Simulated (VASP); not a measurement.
# The low-index faces of La, part 4 of 5

How do surface energy, work function and relaxation of La depend on the face?

VASP 6.6.1; PBEsol; plane waves and PAW (La).

So far. Step 4 (Surface relaxation, 8 atoms, face La(0001)): The run ended after 7 ionic steps, 0.034 eV below its first step, once the forces on the free atoms met EDIFFG = -0.03. Step 5 (Vacuum level and density of states, 8 atoms, face …): The vacuum level lies 3.30 eV above the Fermi level at the upper face; both faces agree, as the slab has next to no dipole.

### 6. Surface relaxation, 12 atoms, face La(10-10)

System of this step: La(10-10). The cell holds 12 atoms: 12 La. Cell: a = 3.661 Å, b = 5.955 Å, c = 31.910 Å, α = 90.0°, β = 90.0°, γ = 90.0°. It derives from La. 12 layers of hcp La, cut at this functional's lattice. Vacuum lies along c.

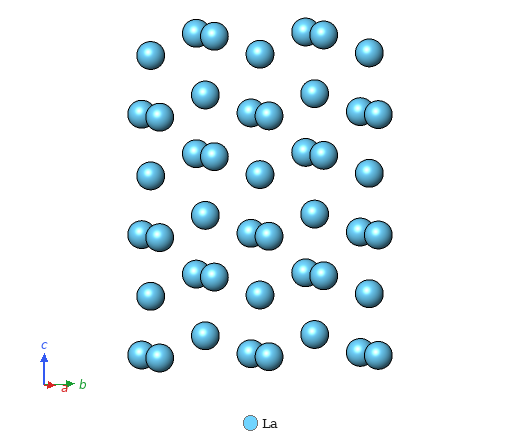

The cell of this step (lanthanum blue). 1×2×1 cells are drawn. Some periodic images of atoms are drawn too.

Contents of INCAR:

```
SYSTEM = La
PREC = Normal
ENCUT = 320
EDIFF = 1E-05
NELM = 120
ISMEAR = 1
SIGMA = 0.15
LREAL = .FALSE.
ALGO = Fast
GGA = PS
NBANDS = 81
LASPH = .TRUE.
LORBIT = 11
LWAVE = .FALSE.
LCHARG = .FALSE.
KPAR = 4
IBRION = 2
NSW = 40
ISIF = 2
EDIFFG = -0.03
POTIM = 0.4
MAXMIX = 40
```

Contents of POSCAR:

```
La
1.0
    3.6611282867      0.0000000000      0.0000000000
    0.0000000000      5.9545621869      0.0000000000
    0.0000000000      0.0000000000     31.9100272149
La
12
Direct
    0.0000000000      0.0000000000      0.2350358400
    0.5000000000      0.0000000000      0.3343974000
    0.5000000000      0.5000000000      0.2681563600
    0.0000000000      0.0000000000      0.4337589600
    0.0000000000      0.5000000000      0.3675179200
    0.5000000000      0.0000000000      0.5331205200
    0.5000000000      0.5000000000      0.4668794800
    0.0000000000      0.0000000000      0.6324820800
    0.0000000000      0.5000000000      0.5662410400
    0.5000000000      0.0000000000      0.7318436400
    0.5000000000      0.5000000000      0.6656026000
    0.0000000000      0.5000000000      0.7649641600
```

Contents of KPOINTS:

```
Automatic mesh
0
Gamma
8 5 1
0 0 0
```

Potentials, in the order of the species: La (PBE family, release 64).

Launch:

```console
$ mpirun -np 4 vasp_std
```

Output:

```text
[banner, memory and clock lines left out]
running    4 mpi-ranks, on    1 nodes
 distrk:  each k-point on    1 cores,    4 groups
 distr:  one band on    1 cores,    1 groups

 POSCAR found type information on POSCAR La
 POSCAR found :  1 types and      12 ions
 [... a notice as in an earlier step ...]

 LDA part: xc-table for (Slater+PW92), standard interpolation
 POSCAR, INCAR and KPOINTS ok, starting setup
 FFT: planning ... GRIDC
 FFT: planning ... GRID_SOFT
 FFT: planning ... GRID
 WAVECAR not read
 entering main loop
       N       E                     dE             d eps       ncg     rms          rms(c)
DAV:   1     0.191407662600E+04    0.19141E+04   -0.34517E+04  2550   0.140E+03
DAV:   2     0.649520920752E+03   -0.12646E+04   -0.12333E+04  3294   0.433E+02
DAV:   3     0.629845234693E+02   -0.58654E+03   -0.58006E+03  3838   0.315E+02
DAV:   4    -0.453268629540E+02   -0.10831E+03   -0.10519E+03  4366   0.134E+02
DAV:   5    -0.629343254558E+02   -0.17607E+02   -0.16976E+02  4820   0.638E+01    0.113E+01
RMM:   6    -0.730398694311E+02   -0.10106E+02   -0.99309E+01  3542   0.714E+01    0.121E+01
RMM:   7    -0.586588863693E+02    0.14381E+02   -0.47070E+01  3352   0.335E+01    0.681E+00
RMM:   8    -0.578365861798E+02    0.82230E+00   -0.24683E+01  3935   0.161E+01    0.442E+00
RMM:   9    -0.588483853216E+02   -0.10118E+01   -0.20511E+01  3960   0.101E+01    0.210E+00
RMM:  10    -0.600120833799E+02   -0.11637E+01   -0.11478E+01  4009   0.740E+00    0.176E+00
RMM:  11    -0.600422406789E+02   -0.30157E-01   -0.62604E+00  3954   0.572E+00    0.100E+00
RMM:  12    -0.603738237999E+02   -0.33158E+00   -0.38625E+00  3984   0.378E+00    0.869E-01
RMM:  13    -0.604926804288E+02   -0.11886E+00   -0.17926E+00  4002   0.294E+00    0.640E-01
RMM:  14    -0.606458292752E+02   -0.15315E+00   -0.14240E+00  4090   0.205E+00    0.417E-01
RMM:  15    -0.607421345951E+02   -0.96305E-01   -0.96153E-01  4099   0.184E+00    0.129E-01
RMM:  16    -0.608179844250E+02   -0.75850E-01   -0.76959E-01  4328   0.136E+00    0.184E-01
RMM:  17    -0.608779568853E+02   -0.59972E-01   -0.59322E-01  4468   0.109E+00    0.265E-01
RMM:  18    -0.609322710664E+02   -0.54314E-01   -0.53150E-01  4482   0.963E-01    0.280E-01
RMM:  19    -0.609750749267E+02   -0.42804E-01   -0.42511E-01  4484   0.842E-01    0.329E-01
RMM:  20    -0.610177675786E+02   -0.42693E-01   -0.41326E-01  4284   0.775E-01    0.475E-01
RMM:  21    -0.610653673905E+02   -0.47600E-01   -0.39299E-01  3908   0.850E-01    0.750E-01
RMM:  22    -0.610877360972E+02   -0.22369E-01   -0.30217E-01  3985   0.825E-01    0.453E-01
RMM:  23    -0.610985961994E+02   -0.10860E-01   -0.30365E-01  4280   0.108E+00    0.871E-02
RMM:  24    -0.611186194939E+02   -0.20023E-01   -0.19749E-01  4132   0.641E-01    0.447E-02
RMM:  25    -0.611371949192E+02   -0.18575E-01   -0.18714E-01  4082   0.540E-01    0.728E-02
RMM:  26    -0.611516316325E+02   -0.14437E-01   -0.14537E-01  3929   0.475E-01    0.111E-01
RMM:  27    -0.611658600097E+02   -0.14228E-01   -0.14063E-01  3748   0.489E-01    0.500E-02
RMM:  28    -0.611772334439E+02   -0.11373E-01   -0.11427E-01  3549   0.426E-01    0.489E-02
RMM:  29    -0.611878556718E+02   -0.10622E-01   -0.10721E-01  3248   0.400E-01    0.388E-02
RMM:  30    -0.611965716658E+02   -0.87160E-02   -0.88043E-02  2719   0.353E-01    0.531E-02
[...]
RMM:  54    -0.612627613250E+02   -0.57744E-03   -0.60219E-03  2324   0.117E-01    0.127E-01
RMM:  55    -0.612632435684E+02   -0.48224E-03   -0.54236E-03  2333   0.116E-01    0.123E-01
RMM:  56    -0.612637627585E+02   -0.51919E-03   -0.49329E-03  2379   0.115E-01    0.109E-01
RMM:  57    -0.612642935395E+02   -0.53078E-03   -0.45379E-03  2382   0.117E-01    0.130E-01
RMM:  58    -0.612646746196E+02   -0.38108E-03   -0.40560E-03  2329   0.913E-02    0.140E-01
RMM:  59    -0.612650536454E+02   -0.37903E-03   -0.37258E-03  2297   0.847E-02    0.149E-01
RMM:  60    -0.612653813149E+02   -0.32767E-03   -0.33643E-03  2294   0.762E-02    0.161E-01
RMM:  61    -0.612656347438E+02   -0.25343E-03   -0.30193E-03  2277   0.753E-02    0.156E-01
RMM:  62    -0.612657594235E+02   -0.12468E-03   -0.27002E-03  2272   0.744E-02    0.135E-01
RMM:  63    -0.612658787770E+02   -0.11935E-03   -0.24804E-03  2319   0.791E-02    0.115E-01
RMM:  64    -0.612660027060E+02   -0.12393E-03   -0.22053E-03  2379   0.824E-02    0.104E-01
RMM:  65    -0.612661501625E+02   -0.14746E-03   -0.19894E-03  2287   0.786E-02    0.961E-02
WARNING in EDDRMM: call to ZHEGV failed, returncode =   6  3     59
RMM:  66    -0.612663630038E+02   -0.21284E-03   -0.17586E-03  2240   0.773E-02    0.111E-01
RMM:  67    -0.612665214149E+02   -0.15841E-03   -0.16395E-03  2205   0.698E-02    0.116E-01
RMM:  68    -0.612666656189E+02   -0.14420E-03   -0.14468E-03  2232   0.734E-02    0.118E-01
RMM:  69    -0.612667894729E+02   -0.12385E-03   -0.13852E-03  2166   0.679E-02    0.117E-01
RMM:  70    -0.612668919351E+02   -0.10246E-03   -0.11953E-03  2182   0.722E-02    0.113E-01
RMM:  71    -0.612670165895E+02   -0.12465E-03   -0.11375E-03  2171   0.701E-02    0.134E-01
RMM:  72    -0.612670647297E+02   -0.48140E-04   -0.98739E-04  2157   0.719E-02    0.120E-01
RMM:  73    -0.612671078348E+02   -0.43105E-04   -0.94309E-04  2190   0.705E-02    0.114E-01
RMM:  74    -0.612671167950E+02   -0.89602E-05   -0.83507E-04  2231   0.766E-02    0.101E-01
RMM:  75    -0.612671480068E+02   -0.31212E-04   -0.78708E-04  2234   0.783E-02    0.960E-02
RMM:  76    -0.612671918390E+02   -0.43832E-04   -0.68514E-04  2188   0.795E-02    0.889E-02
RMM:  77    -0.612672420436E+02   -0.50205E-04   -0.64158E-04  2095   0.745E-02    0.875E-02
RMM:  78    -0.612672904964E+02   -0.48453E-04   -0.55900E-04  2081   0.771E-02    0.868E-02
RMM:  79    -0.612673388912E+02   -0.48395E-04   -0.53066E-04  2059   0.712E-02    0.863E-02
RMM:  80    -0.612673808760E+02   -0.41985E-04   -0.45983E-04  2053   0.703E-02    0.874E-02
RMM:  81    -0.612674254004E+02   -0.44524E-04   -0.43150E-04  2027   0.656E-02    0.854E-02
RMM:  82    -0.612674094510E+02    0.15949E-04   -0.42054E-04  2087   0.660E-02    0.726E-02
RMM:  83    -0.612674120303E+02   -0.25793E-05   -0.39332E-04  2159   0.730E-02    0.630E-02
RMM:  84    -0.612674117722E+02    0.25816E-06   -0.39843E-04  2253   0.721E-02    0.518E-02
RMM:  85    -0.612674220302E+02   -0.10258E-04   -0.38546E-04  2259   0.760E-02    0.370E-02
RMM:  86    -0.612674546257E+02   -0.32596E-04   -0.34025E-04  2122   0.759E-02    0.287E-02
RMM:  87    -0.612674795115E+02   -0.24886E-04   -0.31669E-04  2109   0.703E-02    0.173E-02
RMM:  88    -0.612675057188E+02   -0.26207E-04   -0.26474E-04  2037   0.714E-02    0.138E-02
RMM:  89    -0.612675266567E+02   -0.20938E-04   -0.23627E-04  1997   0.608E-02    0.739E-03
RMM:  90    -0.612675451342E+02   -0.18478E-04   -0.20766E-04  1983   0.657E-02    0.442E-03
RMM:  91    -0.612675637300E+02   -0.18596E-04   -0.21924E-04  2080   0.629E-02    0.954E-03
RMM:  92    -0.612675803804E+02   -0.16650E-04   -0.17531E-04  1968   0.688E-02    0.886E-03
WARNING in EDDRMM: call to ZHEGV failed, returncode =   6  3     60
RMM:  93    -0.612675948836E+02   -0.14503E-04   -0.15479E-04  1874   0.566E-02    0.782E-03
RMM:  94    -0.612676078193E+02   -0.12936E-04   -0.13549E-04  1885   0.569E-02    0.683E-03
RMM:  95    -0.612676196802E+02   -0.11861E-04   -0.12151E-04  1836   0.469E-02    0.601E-03
RMM:  96    -0.612676288484E+02   -0.91682E-05   -0.94921E-05  1817   0.461E-02
   1 F= -.61267629E+02 E0= -.61261217E+02  d E =-.612676E+02
 curvature:   0.00 expect dE= 0.000E+00 dE for cont linesearch  0.000E+00
 trial: gam= 0.00000 g(F)=  0.440E-02 g(S)=  0.000E+00 ort = 0.000E+00 (trialstep = 0.100E+01)
 search vector abs. value=  0.440E-02
 bond charge predicted
       N       E                     dE             d eps       ncg     rms          rms(c)
DAV:   1    -0.612685132150E+02   -0.89353E-03   -0.37315E-01  3308   0.196E+00    0.177E-01
RMM:   2    -0.612708854225E+02   -0.23722E-02   -0.29525E-02  3382   0.120E+00    0.837E-02
RMM:   3    -0.612733155724E+02   -0.24301E-02   -0.11966E-02  3735   0.398E-01    0.189E-01
RMM:   4    -0.612726391848E+02    0.67639E-03   -0.23984E-03  3698   0.163E-01    0.916E-02
RMM:   5    -0.612720453941E+02    0.59379E-03   -0.96410E-04  3702   0.122E-01    0.686E-02
RMM:   6    -0.612725906093E+02   -0.54522E-03   -0.87992E-04  3690   0.103E-01    0.930E-02
RMM:   7    -0.612723131050E+02    0.27750E-03   -0.51991E-04  3591   0.834E-02    0.133E-01
RMM:   8    -0.612717749355E+02    0.53817E-03   -0.48739E-04  3245   0.923E-02    0.166E-01
RMM:   9    -0.612716909664E+02    0.83969E-04   -0.43829E-04  2852   0.672E-02    0.156E-01
RMM:  10    -0.612716998654E+02   -0.88990E-05   -0.35556E-04  2733   0.665E-02    0.133E-01
RMM:  11    -0.612717720408E+02   -0.72175E-04   -0.89757E-05  2281   0.571E-02    0.118E-01
RMM:  12    -0.612717986456E+02   -0.26605E-04   -0.80545E-05  2029   0.512E-02    0.109E-01
RMM:  13    -0.612718035759E+02   -0.49302E-05   -0.57462E-05  1966   0.494E-02
   2 F= -.61271804E+02 E0= -.61265453E+02  d E =-.417473E-02
[...]
3 F= -.61281751E+02 E0= -.61275122E+02  d E =-.141219E-01
[...]
4 F= -.61288640E+02 E0= -.61281534E+02  d E =-.210113E-01
[...]
5 F= -.61288692E+02 E0= -.61281678E+02  d E =-.210628E-01
[...]
6 F= -.61288775E+02 E0= -.61281736E+02  d E =-.211459E-01
[...]
7 F= -.61288743E+02 E0= -.61281718E+02  d E =-.211143E-01
 curvature:  -0.80 expect dE=-0.190E-03 dE for cont linesearch -0.350E-04
 ZBRENT: accuracy reached
 trial: gam=-0.04582 g(F)=  0.239E-03 g(S)=  0.000E+00 ort = 0.440E-03 (trialstep = 0.259E+01)
 search vector abs. value=  0.207E-03
 bond charge predicted
       N       E                     dE             d eps       ncg     rms          rms(c)
DAV:   1    -0.612882756124E+02    0.46260E-03   -0.11191E-01  3290   0.110E+00    0.976E-02
RMM:   2    -0.612891325346E+02   -0.85692E-03   -0.94005E-03  3315   0.720E-01    0.101E-01
RMM:   3    -0.612892004401E+02   -0.67905E-04   -0.34205E-03  3499   0.226E-01    0.623E-02
RMM:   4    -0.612892133166E+02   -0.12877E-04   -0.62722E-04  3431   0.988E-02    0.420E-02
RMM:   5    -0.612892043260E+02    0.89906E-05   -0.18134E-04  3124   0.797E-02    0.390E-02
RMM:   6    -0.612891951576E+02    0.91684E-05   -0.10131E-04  2621   0.661E-02    0.341E-02
RMM:   7    -0.612891932115E+02    0.19461E-05   -0.14112E-04  2875   0.655E-02    0.367E-02
RMM:   8    -0.612891970325E+02   -0.38210E-05   -0.46848E-05  2035   0.570E-02
   8 F= -.61289197E+02 E0= -.61282114E+02  d E =-.453859E-03
 trial-energy change:   -0.000454  1 .order   -0.000492   -0.000566   -0.000418
 step:   9.8890(harm=  9.8890)  dis= 0.01499  next Energy=   -61.289823 (dE=-0.108E-02)
 reached required accuracy - stopping structural energy minimisation
```

Run time: 21 min. Hardware: 4 MPI ranks of Intel Xeon Platinum 8559C (Emerald Rapids), shared host; peak memory 1.9 GiB; 83 min of CPU time.

From OUTCAR (step 6):

```text
   k-points           NKPTS =     15   k-points in BZ     NKDIM =     15   number of bands    NBANDS=     81

   ENCUT  =  320.0 eV  23.52 Ry    4.85 a.u.   5.34  8.69 46.54*2*pi/ulx,y,z

   NELECT =     132.0000    total number of electrons

 E-fermi :   3.8513

 k-point     1 :       0.0000    0.0000    0.0000
  band No.  band energies     occupation
    ...
     59       2.6635      2.00000
     60       2.6867      2.00000
     61       2.7370      2.00000
     62       3.0514      2.00000
     63       3.5884      2.03266
     64       4.0411     -0.07043
     65       4.1543     -0.01497
     66       4.2752     -0.00048
     67       4.2996     -0.00020
     68       4.3243     -0.00008
    ...

  Total       -1.3718462     -2.5417960     -0.8517505      0.0000000      0.0000000      0.0000000
  in kB       -3.1595415     -5.8540889     -1.9616929      0.0000000      0.0000000      0.0000000
  external PRESSURE =      -3.6584411 kB  Pullay stress =       0.0000000 kB

 POSITION                                       TOTAL-FORCE (eV/Angst)
 -----------------------------------------------------------------------------------
      0.00000      0.00000      7.54691         0.000000      0.000000      0.026352
      1.83056      0.00000     10.62485         0.000000      0.000000      0.002802
      1.83056      2.97728      8.59094         0.000000      0.000000      0.024264
      0.00000      0.00000     13.85013         0.000000      0.000000     -0.003663
      0.00000      2.97728     11.68939         0.000000      0.000000     -0.007957
      1.83056      0.00000     17.02069         0.000000      0.000000      0.024852
      1.83056      2.97728     14.88934         0.000000      0.000000     -0.024852
      0.00000      0.00000     20.22064         0.000000      0.000000      0.007957
      0.00000      2.97728     18.05989         0.000000      0.000000      0.003663
      1.83056      0.00000     23.31909         0.000000      0.000000     -0.024264
      1.83056      2.97728     21.28518         0.000000      0.000000     -0.002802
      0.00000      2.97728     24.36312         0.000000      0.000000     -0.026352
 -----------------------------------------------------------------------------------
    total drift:                               -0.000000      0.000000     -0.000000

  FREE ENERGIE OF THE ION-ELECTRON SYSTEM (eV)
  ---------------------------------------------------
  free  energy   TOTEN  =       -61.2891970325 eV

  energy  without entropy=      -61.2679475094  energy(sigma->0) =      -61.28211386

[... 1 part as in an earlier step ...]

[... 15 further parts left out ...]
```

CONTCAR:

```
La
   1.00000000000000
     3.6611282866999999    0.0000000000000000    0.0000000000000000
     0.0000000000000000    5.9545621868999996    0.0000000000000000
     0.0000000000000000    0.0000000000000000   31.9100272149000013
  La
    12
Direct
     0.0000000000000000    0.0000000000000000    0.2365059305824875
     0.5000000000000000    0.0000000000000000    0.3329627525192795
     0.5000000000000000    0.5000000000000000    0.2692237120924775
     0.0000000000000000    0.0000000000000000    0.4340370640573725
     0.0000000000000000    0.5000000000000000    0.3663233797072241
     0.5000000000000000    0.0000000000000000    0.5333961385917054
     0.5000000000000000    0.5000000000000000    0.4666038614082946
     0.0000000000000000    0.0000000000000000    0.6336766202927760
     0.0000000000000000    0.5000000000000000    0.5659629359426276
     0.5000000000000000    0.0000000000000000    0.7307762879075226
     0.5000000000000000    0.5000000000000000    0.6670372474807205
     0.0000000000000000    0.5000000000000000    0.7634940694175124
```

The run keeps the 8 symmetry operations of its start, so it cannot find a distortion of lower symmetry.

Step by step:

```csv
step,energy less that of the first step (eV),largest force (eV/Å)
1,0.0000,0.1359
2,-0.0042,0.1441
3,-0.0141,0.0800
4,-0.0210,0.0406
5,-0.0211,0.0380
6,-0.0211,0.0342
7,-0.0211,0.0399
8,-0.0216,0.0264
```

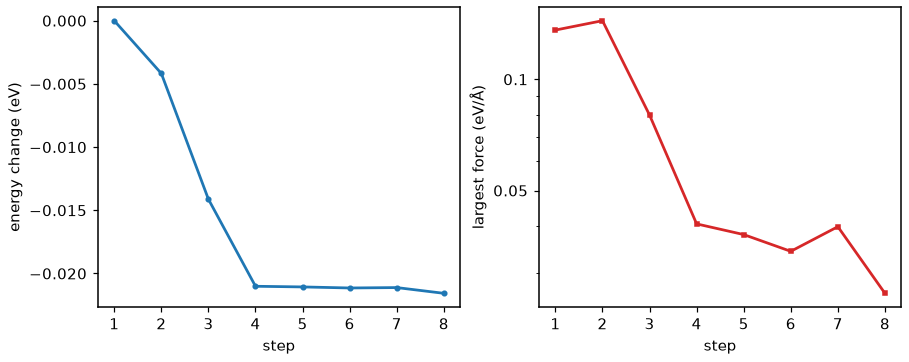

Energy and largest force along the relaxation.

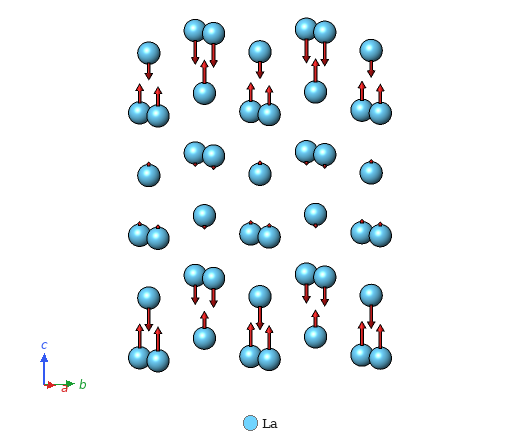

Displacements in the relaxation, exaggerated; the longest in the cell stands for 0.05 Å. 1×2×1 cells are drawn. Some periodic images of atoms are drawn too.

The atoms that moved most (Å):

```csv
atom,dx,dy,dz,length
La1,0.000,0.000,0.047,0.047
La12,0.000,0.000,-0.047,0.047
La2,0.000,0.000,-0.046,0.046
La11,0.000,0.000,0.046,0.046
La8,0.000,0.000,0.038,0.038
La5,0.000,0.000,-0.038,0.038
La10,0.000,0.000,-0.034,0.034
La3,0.000,0.000,0.034,0.034
```

The relaxed structure:

```xyz
12
Lattice="3.6611 0.0000 0.0000 0.0000 5.9546 0.0000 0.0000 0.0000 31.9100" Properties=species:S:1:pos:R:3
La    0.0000    0.0000    7.5469
La    1.8306    0.0000   10.6249
La    1.8306    2.9773    8.5909
La    0.0000    0.0000   13.8501
La    0.0000    2.9773   11.6894
La    1.8306    0.0000   17.0207
La    1.8306    2.9773   14.8893
La    0.0000    0.0000   20.2206
La    0.0000    2.9773   18.0599
La    1.8306    0.0000   23.3191
La    1.8306    2.9773   21.2852
La    0.0000    2.9773   24.3631
```

This step gave:

* electronic cycles: 172
* electrons: 132
* free energy (TOTEN): -61.2892 eV
* energy at zero smearing: -61.2821 eV
* Fermi energy: 3.851 eV

The run ended after 8 ionic steps, 0.022 eV below its first step, once the forces on the free atoms met EDIFFG = -0.03.

[end of part 4 of 5]

[Lines on the potential files, build, host, timing and source positions are cut from VASP's logs without a mark.]

[Logs are printed without paths, hosts, clocks, repeated set-up lines and the standing remarks that a program may print on its own settings, such as how far it seeks lower states.]

[Hosts, paths, dates, database ids (printed as entryN), source tags and the programs' standing remarks are cut or masked in the printed files.]

[Runs that stopped without an error message from VASP are left out.]

[In band tables of VASP the shares of atoms and orbitals are scaled to a sum of 1 inside the atoms' spheres.]
